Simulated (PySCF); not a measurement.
# C5H13AlBF2N: what the fields show

The calculation's input:

```
{"job": {"kind": "uv", "xc": "CAM-B3LYP", "basis": "def2-SVPD", "ip": true}, "charge": 0, "multiplicity": 1}
C      1.686307     0.573032     1.074887
N      0.708337     0.001494     0.143699
C      1.268683    -0.062603    -1.214196
Al     0.127031    -1.926746     0.695881
C     -1.699774    -1.549545    -0.035046
C     -1.685181    -0.095071    -0.524687
C     -0.595049     0.718697     0.206224
B     -0.602788     2.230505    -0.228591
F      0.423434     2.856945    -0.778435
F     -1.695476     2.943536    -0.046946
H      1.265787     0.575769     2.089435
H      2.590763    -0.050525     1.082890
H      1.965725     1.599842     0.784749
H      2.186916    -0.663169    -1.189474
H      0.563623    -0.563819    -1.889638
H      1.498340     0.941195    -1.604014
H      1.165975    -2.871016    -0.083690
H      0.262700    -1.841166     2.298406
H     -2.433599    -1.656672     0.782539
H     -2.034133    -2.225967    -0.837297
H     -2.645230     0.426261    -0.373769
H     -1.499590    -0.051983    -1.611639
H     -0.880495     0.715431     1.276400
```

Run with:

```sh
OMP_NUM_THREADS=1 python probes_run.py task.json out
```

Geometry: PBE0-D3(BJ)/def2-SVP.

All numbers below come from PySCF 2.14.0, CAM-B3LYP/def2-SVPD, SCF density, gas phase.

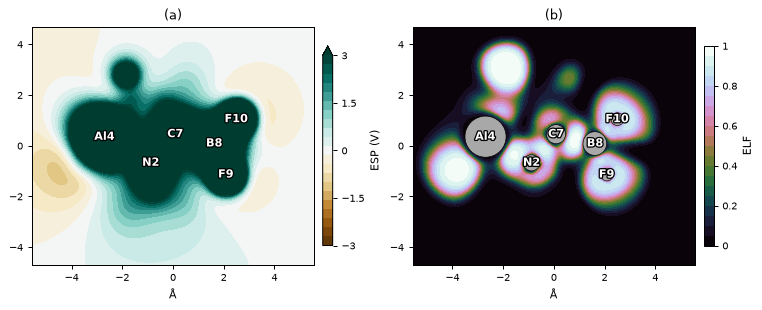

Figure 1. (a) electrostatic potential; (b) ELF on the plane of atoms N2, C7 and B8. Grey discs cover the atomic cores in the ELF map.

### What does the map show?

- Atoms in the plane: N, Al, C, B and F.
- B–F (1.32 Å): the ELF peaks at about 0.85 between the atoms, as expected for a shared but strongly polarised pair.
- C–N (1.49 Å): the ELF peaks at about 0.95 between the atoms, as expected for localised, covalent bonding.
- C–B (1.57 Å): the ELF peaks at about 1 between the atoms, as expected for a shared electron pair.
- Al–N (2.09 Å): the ELF peaks at about 0.95 in the valence shell of N, 0.8 Å from its nucleus, and is about 0.75 at the midpoint.
- The ELF also peaks beside F9 and F10, away from the bonds: lone-pair regions.
- In this plane, outside the dense part of the molecule, the potential is most negative (−1.1 V) near H17, which lies off the plane.

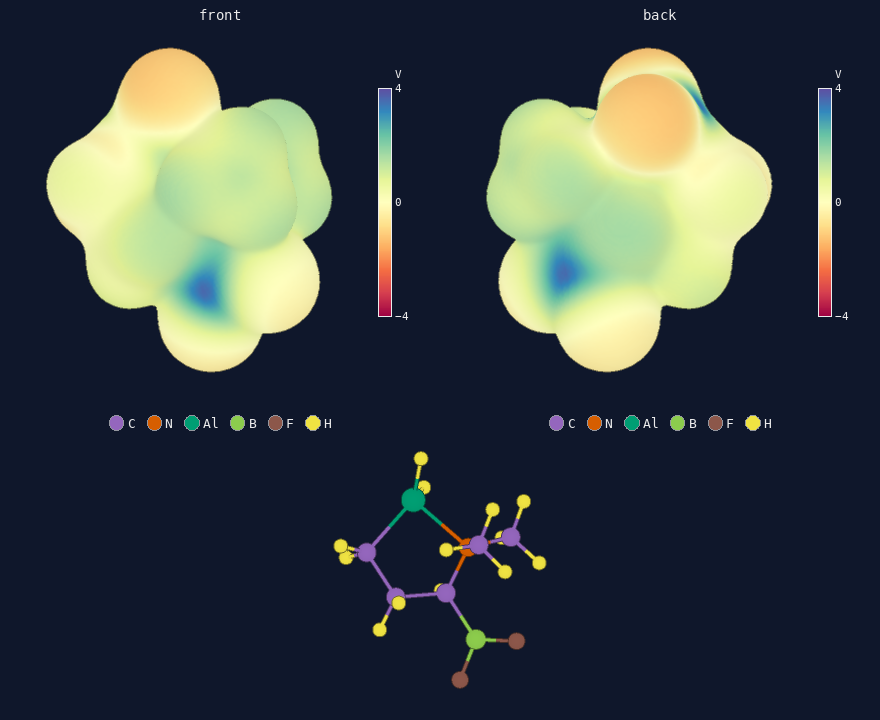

Figure 2. The molecular electrostatic potential painted on the density surface at 0.004 e/bohr³, seen from the front and from behind; the colour scale runs from red (negative) to blue (positive). The bare structure is drawn below in the same view.

### Which sites attract a positive test charge, and which a negative one?

A positive charge is drawn to the negative regions and a negative charge to the positive ones. The most negative region (about −1.2 V) lies over H17 and H18, the most positive (about +3.4 V) over Al4 and B8.

### How polar is the molecule by this calculation?

Its dipole moment is 2.89 D.

Time and hardware: the TDDFT CAM-B3LYP/def2-SVPD run behind this (23 atoms in its input) took 5.6 min of wall time on one thread of Arm Neoverse V2, with a peak memory of 1.7 GiB. The host was shared, so the time is rough.
